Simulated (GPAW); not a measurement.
# Screening of a field by 2H-MoSSe monolayer, part 2 of 2

How does 2H-MoSSe monolayer screen a perpendicular field?

GPAW 26.7.0; GPAW, PAW setups; layer in a repeated cell with vacuum, relaxation of atoms and in-plane cell (the session's first sound run).

So far. Step 5 (In a field): The dipole is now -0.0652 e Å, against -0.038 in the run without a field. Step 8 (Field on): The dipole is now -0.0113 e Å, against -0.038 in the run without a field.

**9. In a field**

Level of this step: GPAW, PAW setups; slab in vacuum (GPAW).

The input, run.py:

```python
import json
import numpy as np
from ase import Atoms
from gpaw import GPAW, PW
from gpaw.external import ConstantElectricField

slab = Atoms(
    ['Se', 'Mo', 'S'],
    positions=[
        [-0.00000, 1.87672, 9.00000],
        [-0.00000, 0.00000, 10.70435],
        [-0.00000, 1.87672, 12.23266]],
    cell=[[3.25058, -0.0, 0.0], [-1.62529, 2.81508, 0.0], [0.0, 0.0, 21.2327]],
    pbc=[True, True, False])

slab.calc = GPAW(mode=PW(400), xc='PBE', kpts={'size': (12, 12, 1), 'gamma': True},
                 occupations={'name': 'fermi-dirac', 'width': 0.05}, nbands='160%',
                 convergence={'density': 1e-05}, maxiter=200,
                 poissonsolver={'dipolelayer': 'xy'},
                 external=ConstantElectricField(0.2, [0, 0, 1]),
                 symmetry={'tolerance': 1e-3}, txt='slab.txt')
result = {}
energy = slab.get_potential_energy()
fermi = slab.calc.get_fermi_level()
v = slab.calc.get_electrostatic_potential().mean((0, 1)) - fermi
n = slab.calc.get_pseudo_density().mean((0, 1))
L = slab.cell[2, 2]
z = np.arange(len(v)) * L / len(v)
low, high = slab.positions[:, 2].min(), slab.positions[:, 2].max()
below, above = np.interp([low - 6.8, high + 6.8], z, v)
slopes = [np.interp(x, z, np.gradient(v, z)) for x in (low - 6.8, high + 6.8)]
eps = np.array([[slab.calc.get_eigenvalues(k, s) for k in range(len(slab.calc.get_ibz_k_points()))]
                for s in range(slab.calc.get_number_of_spins())]) - fermi
top, bottom = eps[eps < 0].max(), eps[eps > 0].min()
dipole = slab.get_dipole_moment()[2]
print(f'energy {energy:.4f} eV, Fermi level {fermi:.4f} eV, dipole {dipole:.5f} e A')
print(f'potential 6.8 A off the faces, from the Fermi level: lower {below:.4f} eV, upper {above:.4f} eV')
print(f'slope of the potential there: lower {slopes[0]:.5f}, upper {slopes[1]:.5f} eV/A')
print(f'nearest levels on the mesh: {top:.4f} and {bottom:.4f} eV')
print('magnetic moment', round(slab.get_magnetic_moment(), 3))
result.update(energy=energy, fermi=fermi, dipole=dipole, below=below, above=above, slopes=slopes, edges=[top, bottom],
              z=z.tolist(), v=v.tolist(), n=n.tolist(), positions=slab.positions.tolist(),
              forces=slab.get_forces(apply_constraint=False).tolist(), moments=slab.get_magnetic_moments().tolist())
json.dump(result, open('result.json', 'w'))
```

Command:

```console
$ OMP_NUM_THREADS=1 OPENBLAS_NUM_THREADS=1 python run.py
```

The program printed:

```text
energy -21.1359 eV, Fermi level -0.9453 eV, dipole 0.01572 e A
potential 6.8 A off the faces, from the Fermi level: lower 5.0296 eV, upper 4.7187 eV
slope of the potential there: lower -0.00002, upper 0.00003 eV/A
nearest levels on the mesh: -0.7845 and 0.7426 eV
magnetic moment 0.0
```

It took 83 s on 1 thread of Arm Neoverse V1, shared host; peak memory 0.34 GiB.

Table of electrostatic potential energy of an electron (without an applied field's), less the Fermi level, planar mean by z:

```
z (Å)  electrostatic potential energy of an electron (without an applied field's), less the Fermi level, planar mean (eV)
    0                                                                                                                4.87
    1                                                                                                                5.03
    2                                                                                                                5.03
    3                                                                                                                5.03
    4                                                                                                                5.03
    5                                                                                                                5.03
    6                                                                                                                5.02
    7                                                                                                                4.87
    8                                                                                                                2.14
    9                                                                                                               -21.5
   10                                                                                                               -6.82
   11                                                                                                               -17.0
   12                                                                                                               -14.5
   13                                                                                                               0.462
   14                                                                                                                4.54
   15                                                                                                                4.71
   16                                                                                                                4.72
   17                                                                                                                4.72
   18                                                                                                                4.72
   19                                                                                                                4.72
   20                                                                                                                4.72
   21                                                                                                                4.77
```

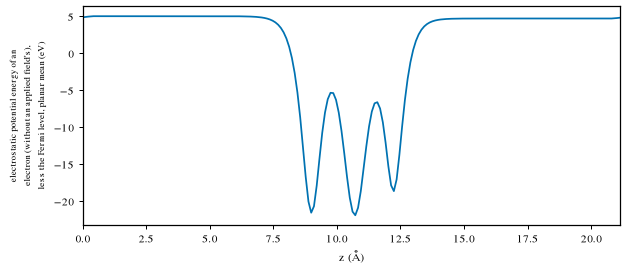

Electrostatic potential energy of an electron (without an applied field's), less the Fermi level, planar mean against z.

The dipole is now 0.0157 e Å, against -0.038 in the run without a field.

**10. In a field**

Edit run.py of step 9 so:

```diff
@@ -19,3 +19,3 @@
                  poissonsolver={'dipolelayer': 'xy'},
-                 external=ConstantElectricField(0.2, [0, 0, 1]),
+                 external=ConstantElectricField(0.3, [0, 0, 1]),
                  symmetry={'tolerance': 1e-3}, txt='slab.txt')
```

The program printed:

```text
energy -21.1388 eV, Fermi level -0.9508 eV, dipole 0.04274 e A
potential 6.8 A off the faces, from the Fermi level: lower 5.3052 eV, upper 4.4600 eV
slope of the potential there: lower -0.00002, upper 0.00003 eV/A
nearest levels on the mesh: -0.7791 and 0.7400 eV
magnetic moment 0.0
```

Wall time 82 s (1 thread); peak memory 0.34 GiB.

The electrostatic potential energy of an electron (without an applied field's), less the Fermi level, planar mean by z:

| z (Å) | electrostatic potential energy of an electron (without an applied field's), less the Fermi level, planar mean (eV) |
| --- | --- |
| 0 | 4.88 |
| 2 | 5.31 |
| 4 | 5.31 |
| 6 | 5.29 |
| 8 | 2.37 |
| 10 | -6.76 |
| 12 | -14.7 |
| 14 | 4.29 |
| 16 | 4.46 |
| 18 | 4.46 |
| 20 | 4.46 |

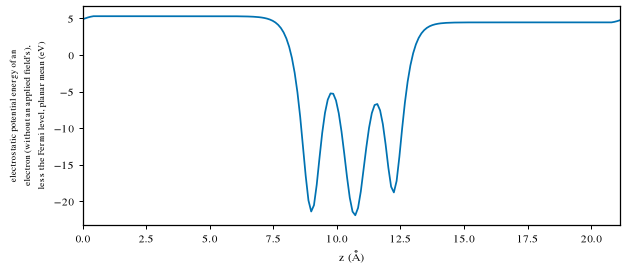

Electrostatic potential energy of an electron (without an applied field's), less the Fermi level, planar mean, plotted against z.

The dipole is now 0.0427 e Å, against -0.038 in the run without a field.

**11. The series**

The members are put on one axis.

This step: induced dipole against applied field (GPAW 26.7.0).

Dipole along the normal against field:

```
field (V/Å)  dipole along the normal (e·Å)
     -0.200                        -0.0922
     -0.100                        -0.0652
     -0.050                        -0.0517
      0.000                        -0.0382
      0.050                        -0.0248
      0.100                        -0.0113
      0.200                         0.0157
      0.300                         0.0427
```

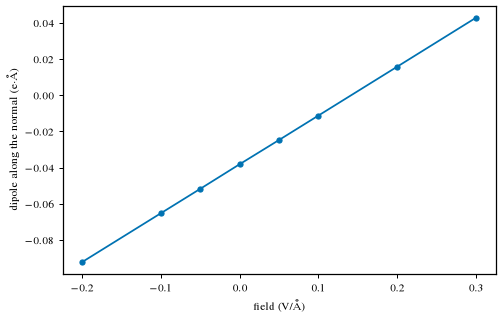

Dipole along the normal against field.

**12. A changed run**

One more run, with changed settings.

This step: GPAW, PAW setups; slab in vacuum (GPAW 26.7.0).

Edit run.py of step 10 so:

```diff
@@ -4,3 +4,2 @@
 from gpaw import GPAW, PW
-from gpaw.external import ConstantElectricField
 
@@ -15,7 +14,6 @@
 
-slab.calc = GPAW(mode=PW(400), xc='PBE', kpts={'size': (12, 12, 1), 'gamma': True},
+slab.calc = GPAW(mode=PW(400), xc='PBE', kpts={'size': (1, 1, 1), 'gamma': True},
                  occupations={'name': 'fermi-dirac', 'width': 0.05}, nbands='160%',
-                 convergence={'density': 1e-05}, maxiter=200,
+                 convergence={'density': 1e-05}, maxiter=100,
                  poissonsolver={'dipolelayer': 'xy'},
-                 external=ConstantElectricField(0.3, [0, 0, 1]),
                  symmetry={'tolerance': 1e-3}, txt='slab.txt')
```

The program printed:

```text
energy -12.8840 eV, Fermi level -0.7943 eV, dipole -0.05596 e A
potential 6.8 A off the faces, from the Fermi level: lower 4.6808 eV, upper 5.7895 eV
slope of the potential there: lower -0.00002, upper 0.00004 eV/A
nearest levels on the mesh: -1.0990 and 1.1298 eV
magnetic moment 0.0
```

It took 3.6 s on 1 thread; peak memory 0.15 GiB.

The run finished. A setting was moved off its sound value on purpose, so it serves as a test and not as the result.

The fault put into the input: one k-point (kpts = [1, 1]).

Side by side:

```csv
quantity,this run,sound run,difference
dipole along the normal (e·Å),-0.055963,-0.038151,-0.0178
upper work function (eV),5.7895,5.2390,0.551
lower work function (eV),4.6808,4.4825,0.198
upper ionisation energy (eV),6.8885,6.0342,0.854
```

One result that differs is the dipole along the normal, -0.0560 e·Å against -0.0382 e·Å.

**13. Summary of results**

| Item | Value |
| --- | --- |
| work function, upper and lower face (Fermi level placed in the gap by the smearing) | 5.239 and 4.483 eV |
| ionisation energy from the upper face (highest filled level on the mesh) | 6.03 eV |
| electron affinity from the upper face (lowest empty Kohn-Sham level on the mesh) | 4.49 eV |
| dipole along the normal | -0.0382 e Å |
| induced dipole per field | 0.270 e Å per V/Å |
| out-of-plane polarisability per area, α/(ε0 A) | 5.34 Å |

What this shows: The field induces 0.270 e Å per V/Å, a polarisable thickness α/(ε0 A) of 5.34 Å beside 3.23 Å between the outermost nuclei. A perfect conductor would give the distance between its two image planes; a dielectric of thickness t gives t(1 - 1/ε). The two faces differ by 0.76 eV, the step that the slab's dipole makes (e p/(ε0 A) gives 0.75 eV), so the dipole layer is needed. The levels nearest the Fermi level on the mesh lie 1.54 eV apart, so the slab is gapped there: the smearing puts the Fermi level inside the gap, and from either face the ionisation energy is the work function plus 0.80 eV. Both are Kohn-Sham levels on the mesh, and semilocal gaps are too small, so the affinity tends to come out too large and the ionisation energy too small. The induced dipole is linear in the field over this range. The relaxation of atoms and cell ran in a fully periodic cell without the dipole layer, so the atoms of this polar layer felt a small spurious field. The layer's cell and atoms come from the relaxation; spin-orbit coupling and temperature are left out.

[Logs are printed without paths, hosts, clocks, repeated set-up lines and the standing remarks that a program may print on its own settings, such as how far it seeks lower states.]

[Hosts, paths, dates, database ids (printed as entryN), source tags and the programs' standing remarks are cut or masked in the printed files.]
